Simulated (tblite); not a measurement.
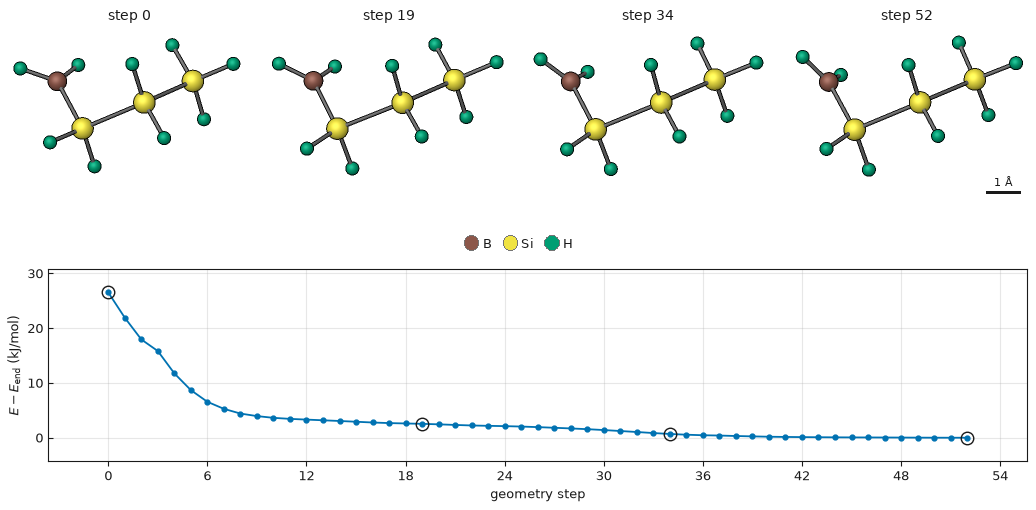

Frames of a relaxation of BSi₃H₉, marked on the history of the run. Style: ball-and-stick. Shown from a free direction.

Level of theory: GFN2-xTB geometry optimisation, gas phase in tblite. 

### Describe the path.

The energy falls by 26.5 kJ/mol in 52 geometry steps. An H atom moves most after the best rigid fit: 0.58 Å. Largest moves by element: H 0.58 Å, B 0.17 Å, Si 0.17 Å. Some distances before and after: Si–Si 2.249 → 2.348 Å, Si–Si 2.241 → 2.313 Å, H–Si 1.457 → 1.477 Å, B–H 1.191 → 1.171 Å. Among the angles between lasting bonds that change: H–Si–H 110.2° → 102.3°, H–Si–H 110.2° → 102.6°, B–Si–H 109.7° → 116.8°. Groups turn about B–Si by about 30°. Cost: 0.27 s on 1 thread of Arm Neoverse V2 (shared host). From step 0 to 19: an H atom moves most (0.20 Å), energy −24.0 kJ/mol. From step 19 to 34: an H atom moves most (0.28 Å), energy −1.85 kJ/mol. From step 34 to 52: an H atom moves most (0.21 Å), energy −0.69 kJ/mol.

```csv
step,"E − E(0), kJ/mol"
0,0.00
1,-4.61
2,-8.58
3,-10.69
4,-14.77
5,-17.83
6,-19.96
7,-21.25
8,-22.11
9,-22.57
10,-22.89
12,-23.21
14,-23.47
17,-23.85
19,-23.99
21,-24.19
23,-24.35
25,-24.48
28,-24.83
30,-25.12
32,-25.48
34,-25.84
37,-26.12
39,-26.28
41,-26.38
43,-26.43
45,-26.46
48,-26.49
50,-26.52
52,-26.52
```
